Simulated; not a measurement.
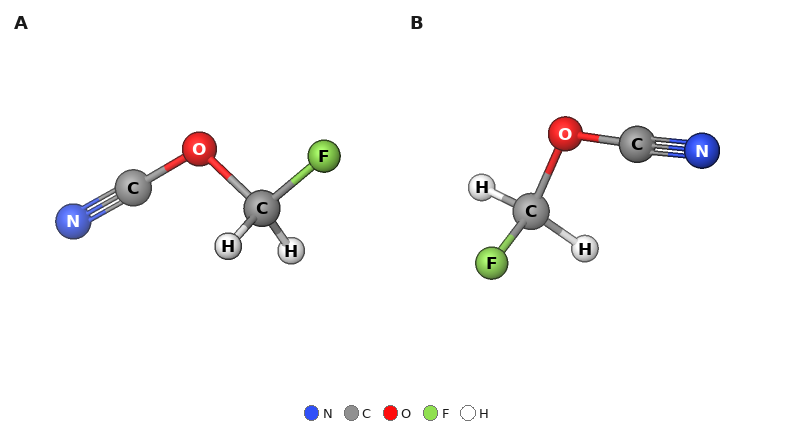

2 stationary structures of one formula. Geometries: PBE0-D4/def2-TZVP. Electronic energies: RHF-CCSD(T) (frozen core)/def2-QZVPP, without zero-point energy. No frequency run is at hand to confirm each as a minimum.

Question: Which structure is the most stable?

Answer: B is lowest (C1); A lies 7.7 kJ/mol above it (Cs).

Give E(B) − E(A) in kJ/mol at these levels too: PBE-D4/def2-TZVPP; ωB97X-V/def2-TZVPP; CCSD(T)/CBS (from def2-TZVPP and def2-QZVPP); B3LYP-D4/def2-TZVPP; RHF-CCSD(T) (frozen core)/def2-QZVPP; PBE0-D4/def2-TZVPP; B2PLYP (frozen core)/def2-TZVPP; PBE0-D4/def2-TZVP.

| level | E(B) − E(A) (kJ/mol) |
| --- | --- |
| PBE-D4/def2-TZVPP | −7.4 |
| ωB97X-V/def2-TZVPP | −7.9 |
| CCSD(T)/CBS (from def2-TZVPP and def2-QZVPP) | −7.7 |
| B3LYP-D4/def2-TZVPP | −7.5 |
| RHF-CCSD(T) (frozen core)/def2-QZVPP | −7.7 |
| PBE0-D4/def2-TZVPP | −7.1 |
| B2PLYP (frozen core)/def2-TZVPP | −7.5 |
| PBE0-D4/def2-TZVP | −7.2 |

Cost: 14 of the runs behind this (inputs of 7 atoms) needed 1.6 to 23 s of wall time each (median 3.8 s), on 2 threads of AMD EPYC 7R13, plus one NVIDIA H100 GPU for 2 of the runs. The hosts and some GPUs were shared, and the program was a development build.
